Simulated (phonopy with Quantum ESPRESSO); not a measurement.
# How the atoms of WS₂ vibrate

Two layers of WS₂. Drawn are three of the zone-centre modes. The arrows give direction and relative size of each atom's displacement. Modes computed with PBEsol in Quantum ESPRESSO and phonopy by finite displacements in a 1 × 1 × 1 supercell (9 × 9 × 1 k-points for the unit cell).

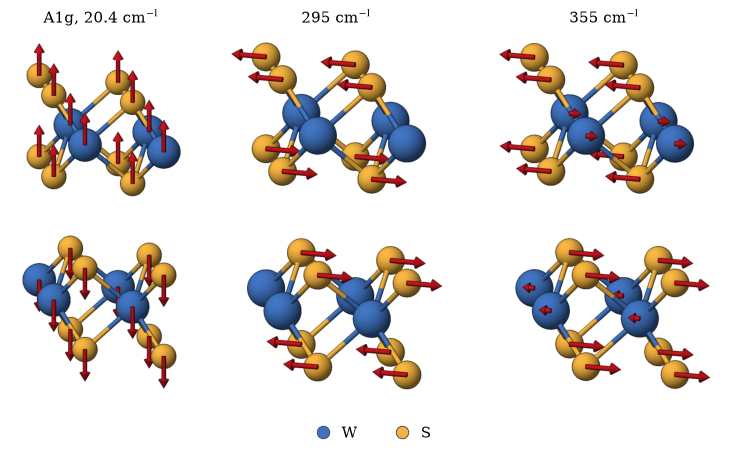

- The A1g mode at 20.4 cm⁻¹: W has 74 % of the kinetic energy.
- The mode at 295 cm⁻¹ is twofold, so the motion can also point elsewhere; in it the W atoms stay at rest and the S atoms move.
- The mode at 355 cm⁻¹ is twofold, so the motion can also point elsewhere; in it S has 74 % of the kinetic energy.

Measured cost: 9.5 min on 4 threads of Arm Neoverse V1, shared host (Quantum ESPRESSO, forces on displaced supercells, PBEsol, WS2, 6 atoms, k-mesh 9×9×1, supercell 1×1×1).

[This study's Quantum ESPRESSO runs used version 7.5.]
